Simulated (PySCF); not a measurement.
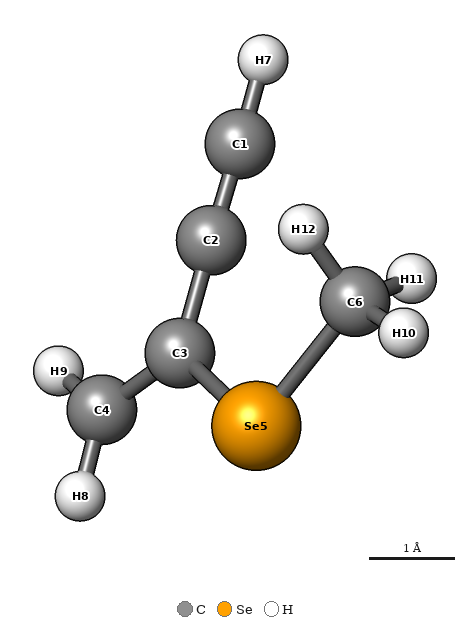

Figure 1. The structure as given in the input (ball-and-stick view, seen at a tilt; atoms are numbered from 1 in the order of the input).

**Spin–spin coupling calculation, with input and output: C₅H₆Se**

System: C₅H₆Se.
Method: B3LYP/pcseg-1 indirect spin-spin coupling, non-relativistic, gas phase (PySCF 2.14.0).

The geometry comes from this level: GFN2-xTB. Figures and captions count atoms from 1; the log counts them from 0 in places.

Output:
```
coarse grid: 48064 points
cycle   1  E = -2595.2901974503  dE = -2.558e-01  |g| = 3.608e-01  |ddm| = 4.130e+00
cycle   2  E = -2595.2844338115  dE =  5.764e-03  |g| = 3.911e-01  |ddm| = 8.269e-01
cycle   3  E = -2595.3230699904  dE = -3.864e-02  |g| = 9.335e-02  |ddm| = 4.621e-01
cycle   4  E = -2595.3253954762  dE = -2.325e-03  |g| = 2.864e-02  |ddm| = 1.475e-01
cycle   5  E = -2595.3255978326  dE = -2.024e-04  |g| = 1.159e-02  |ddm| = 4.265e-02
cycle   6  E = -2595.3256363541  dE = -3.852e-05  |g| = 2.370e-03  |ddm| = 1.653e-02
cycle   7  E = -2595.3256372226  dE = -8.685e-07  |g| = 1.554e-03  |ddm| = 3.337e-03
final grid: 101352 points
cycle   8  E = -2595.3256540976  dE =  3.057e-06  |g| = 3.724e-03  |ddm| = 4.917e-03
cycle   9  E = -2595.3256348858  dE =  1.921e-05  |g| = 9.290e-03  |ddm| = 1.119e-02
cycle  10  E = -2595.3256577935  dE = -2.291e-05  |g| = 3.070e-04  |ddm| = 7.966e-03
cycle  11  E = -2595.3256578204  dE = -2.690e-08  |g| = 5.451e-05  |ddm| = 4.047e-04
cycle  12  E = -2595.3256578212  dE = -7.935e-10  |g| = 8.245e-06  |ddm| = 7.531e-05
```

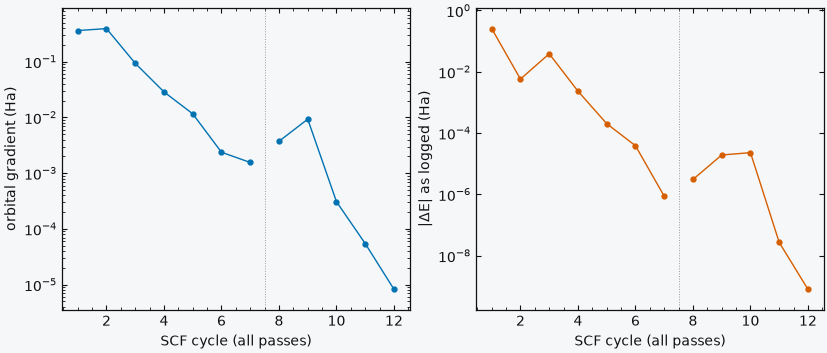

Figure 2. Convergence of the self-consistent field: orbital gradient and size of the energy change against the SCF cycle. The dotted line marks the change from a coarse to the final integration grid. The first 7 cycles use a coarse grid, the final grid takes over at cycle 8, and the field converges after 12 cycles in all.

```
converged SCF energy = -2595.3256578212

Indirect spin-spin couplings (Hz)
  i      j    bonds     total        FC       PSO       DSO        SD
  0 C    1 C    1    190.980   185.383     5.459     0.138         -
  0 C    2 C    2      7.811     8.232    -0.334    -0.087         -
  0 C    3 C    3      7.286     7.937    -0.574    -0.077         -
  0 C    5 C    4      0.955     0.991    -0.065     0.030         -
  0 C    6 H    1    238.539   240.065    -2.065     0.539         -
  0 C    7 H    4     -0.427    -0.234     0.209    -0.402         -
  0 C    8 H    4     -1.904    -1.682    -0.096    -0.126         -
  0 C    9 H    5      0.422     0.532     0.128    -0.238         -
  0 C   10 H    5      0.170     0.148    -0.220     0.242         -
  0 C   11 H    5      0.164     0.142    -0.216     0.238         -
  1 C    2 C    1    110.305   112.786    -2.839     0.357         -
  1 C    3 C    2     -4.223    -4.416     0.189     0.004         -
  1 C    5 C    3      2.001     1.950    -0.034     0.085         -
  1 C    6 H    2     36.061    32.329     4.839    -1.106         -
  1 C    7 H    3     11.634    11.745     0.296    -0.406         -
  1 C    8 H    3      7.695     7.512     0.027     0.155         -
  1 C    9 H    4     -0.198    -0.093     0.173    -0.277         -
  1 C   10 H    4      0.428     0.160    -0.132     0.400         -
  1 C   11 H    4      0.425     0.159    -0.130     0.397         -
  2 C    3 C    1     95.868   104.489    -8.894     0.272         -
  2 C    5 C    2     -0.937    -0.887    -0.040    -0.010         -
  2 C    6 H    3      4.766     4.993     0.137    -0.365         -
  2 C    7 H    2     -4.226    -2.828    -1.253    -0.145         -
  2 C    8 H    2      0.029     1.459    -1.205    -0.226         -
  2 C    9 H    3      8.912     9.367     0.127    -0.582         -
  2 C   10 H    3      1.381     1.376    -0.107     0.112         -
  2 C   11 H    3      1.355     1.350    -0.106     0.111         -
  3 C    5 C    3      1.243     1.389    -0.028    -0.118         -
  3 C    6 H    4     -3.835    -3.448    -0.085    -0.302         -
  3 C    7 H    1    169.304   168.328     0.179     0.796         -
  3 C    8 H    1    171.003   170.206     0.066     0.731         -
  3 C    9 H    4     -0.215     0.098     0.198    -0.511         -
  5 C    6 H    5     -0.309    -0.330     0.060    -0.039         -
  5 C    8 H    4      0.861     1.059     0.156    -0.355         -
  5 C    9 H    1    147.068   145.484     0.593     0.992         -
  5 C   10 H    1    152.474   150.972     0.481     1.021         -
  5 C   11 H    1    152.484   150.982     0.482     1.020         -
  6 H    7 H    5      0.306     0.882     0.764    -1.340         -
  6 H    8 H    5      0.627     1.000     0.361    -0.734         -
  6 H    9 H    6     -0.322    -0.037     0.586    -0.871         -
  6 H   10 H    6      0.246     0.091    -0.007     0.162         -
  6 H   11 H    6      0.243     0.091    -0.002     0.155         -
  7 H    8 H    2     -1.674    -1.245     2.774    -3.203         -
  7 H    9 H    5     -0.858     0.408     0.549    -1.816         -
  7 H   10 H    5     -1.177    -0.249     0.533    -1.461         -
  7 H   11 H    5     -1.177    -0.251     0.531    -1.457         -
  8 H    9 H    5      0.241     1.082     0.730    -1.570         -
  8 H   10 H    5     -0.780    -0.324     0.511    -0.967         -
  8 H   11 H    5     -0.781    -0.325     0.511    -0.967         -
  9 H   10 H    2     -9.700   -10.007     2.214    -1.907         -
  9 H   11 H    2     -9.683    -9.989     2.215    -1.909         -
 10 H   11 H    2     -7.150    -7.490     2.119    -1.778         -
```

This output came from the following input.

Input file:
```
{"job": {"kind": "j", "xc": "B3LYP", "basis": "pcseg-1"}, "charge": 0, "multiplicity": 1}
C     -0.957178     1.890170     0.007840
C     -0.877782     0.690904    -0.011008
C     -0.744239    -0.709198    -0.032301
C     -1.784428    -1.542750    -0.069384
Se     1.059479    -1.409667    -0.006368
C      2.060256     0.264627     0.050428
H     -1.061345     2.934078     0.023459
H     -1.642713    -2.610717    -0.084686
H     -2.795758    -1.172895    -0.085324
H      3.113741    -0.002178     0.066686
H      1.834217     0.852178    -0.835827
H      1.796950     0.814761     0.950455
```

The first line tells a small driver script what to run in PySCF; the rest is the geometry in Å.

Launch command:
```bash
OMP_NUM_THREADS=1 python <driver script> task.json out
```

Results in brief:

- outcome: converged
- total energy: −2595.325658 hartree
- HOMO: −5.83 eV
- LUMO: −1.14 eV
- dipole moment: 1.30 D
- hardware: 1 CPU thread, shared host
- wall time: 6.6 s
- peak memory: 0.74 GiB

Settings noted for this run: B3LYP/pcseg-1. Spin–orbit coupling is left out, which matters for the heavy atoms.

Hardware: one thread of AMD EPYC 9R45. The machine was shared with other jobs.
